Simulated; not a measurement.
C3H3F5 (SMILES FC(F)CC(F)(F)F)

| atom | x (Å) | y (Å) | z (Å) |
| --- | --- | --- | --- |
| C | 0.3732 | 0.8316 | 0.5567 |
| C | 0.2082 | -0.1104 | -0.6132 |
| C | 1.4382 | -0.2402 | -1.4755 |
| F | 0.5258 | 2.0981 | 0.1226 |
| F | -0.7427 | 0.7806 | 1.3143 |
| F | 1.2575 | -1.1718 | -2.4129 |
| F | 2.5002 | -0.6041 | -0.7432 |
| F | 1.7479 | 0.8992 | -2.0894 |
| H | 1.2401 | 0.5754 | 1.1898 |
| H | -0.6279 | 0.2387 | -1.2358 |
| H | -0.0394 | -1.1095 | -0.2289 |

Geometry: PBE0-D3(BJ)/def2-SVP.

Level of theory: isolated molecule in a Gaussian basis; Kohn-Sham density functional theory, functional PBE0.

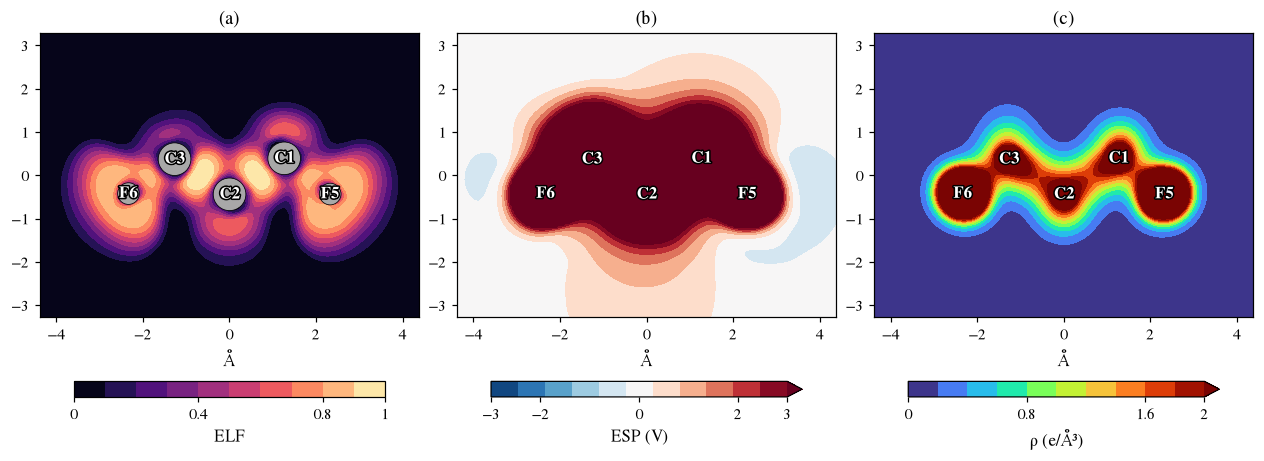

Figure 1. (a) electron localisation function; (b) molecular electrostatic potential; (c) electron density on the plane of atoms C1, C2 and C3. Grey discs cover the atomic cores in the ELF map.

### What do the fields say about this system?

- Atoms in the plane: C and F.
- C–F (1.35 Å): the density is about 2.3 e/Å³ at the midpoint, with its minimum of 1.8 e/Å³ about 0.5 Å from C; the ELF peaks at about 0.85 between the atoms: a shared but strongly polarised pair.
- C–C (1.51 Å): ρ at the midpoint is about 1.8 e/Å³; the ELF peaks at about 1 between the atoms: localised, covalent bonding.
- The ELF also peaks beside F5 and F6, away from the bonds: lone-pair regions.
- In this plane, outside the dense part of the molecule, the potential is most negative (−0.5 V) near F5.

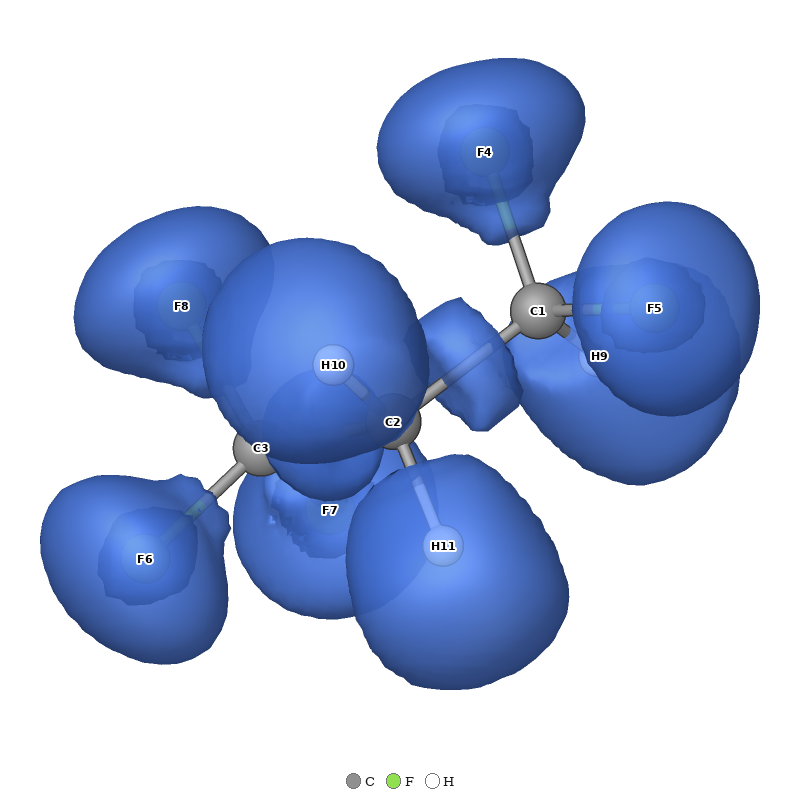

Figure 2. Isosurface of the ELF at 0.75 (blue), seen at an oblique angle. Only the valence region is drawn (cores and ρ < 0.01 e/Å³ removed).

### Describe the localisation domains.

At this value the surface marks out two regions between bonded C–C atoms (shared pairs), three regions around hydrogen nuclei and five regions on F in which the atom's valence shell and bonds are merged. Profiles from the grid: C–F (1.33 Å): the ELF peaks at about 0.85 between the atoms; a shared but strongly polarised pair.

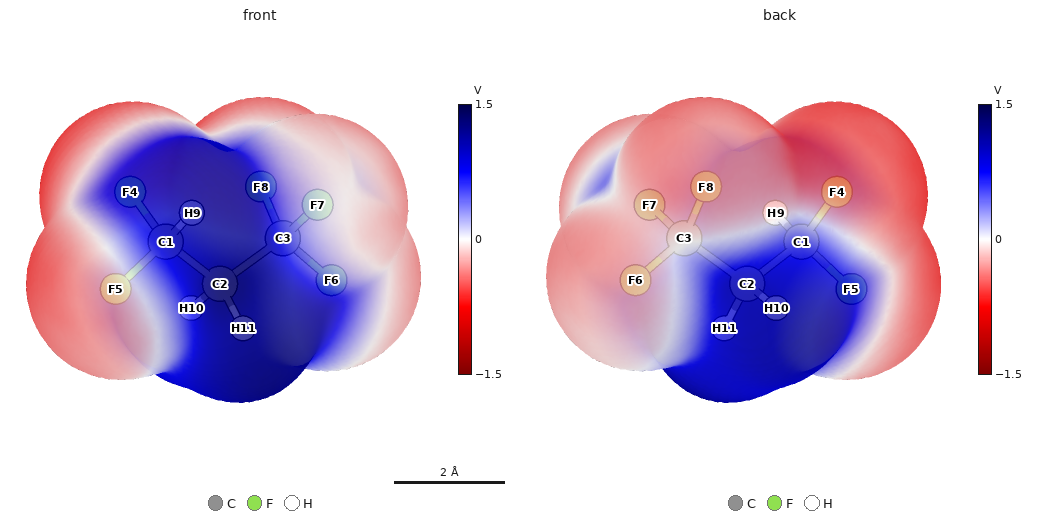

Figure 3. The electrostatic potential painted on the density surface at 0.001 e/bohr³, seen from the front and from behind; red is negative and blue positive.

### Which sites attract a positive test charge, and which a negative one?

A positive charge is drawn to the negative regions and a negative charge to the positive ones. The most negative region (about −0.6 V) lies over F4, F5 and F8, the most positive (about +1.3 V) over C1, C2 and H11.

### How polar is the molecule by this calculation?

Its dipole moment is 1.57 D.

Cost: the run behind this (11 atoms in its input) needed 11 s of wall time on 2 threads of Arm Neoverse V1. Launch command: `dft run input.yaml --threads 2 --pin off --max-ram 4350MiB --events-out events.jsonl --progress --plain --runs-dir runs`. The host was shared, so the time is rough. The program was a development build.
